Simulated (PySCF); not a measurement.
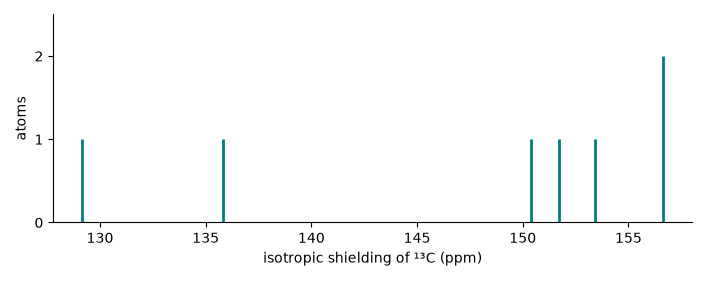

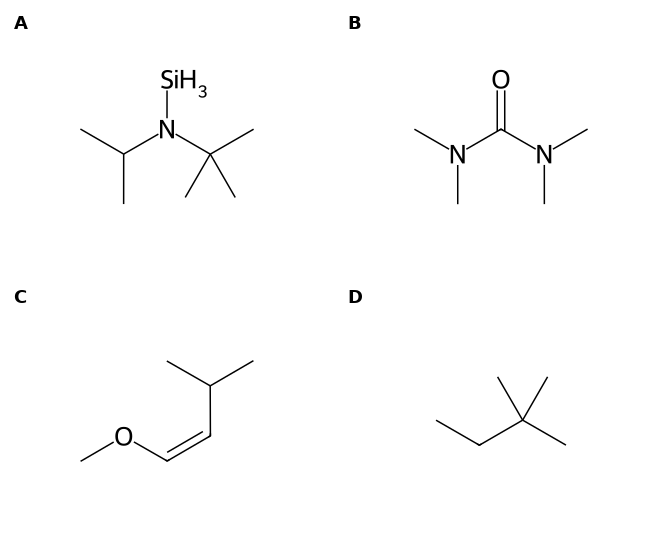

The sticks are computed shieldings of one of the molecules, for one fixed geometry (PBE0-D3(BJ)/def2-SVP) with near-equal lines merged to their mean. Low shielding means a high chemical shift. Method: GIAO CAM-B3LYP/pcSseg-1 NMR shielding, non-relativistic, gas phase (PySCF 2.14.0).

Match the spectrum to a structure.

Answer. A, `CC(C)N([SiH3])C(C)(C)C`. Its 7 C atoms give lines at 129.2, 135.8, 150.4, 151.7, 153.4, 156.6 (2 atoms) ppm.

Time and hardware: 4 timed runs behind this (CAM-B3LYP/pcSseg-1 NMR shielding; inputs of 19 to 28 atoms) took 26 to 87 s of wall time each, on one thread (processor not recorded).
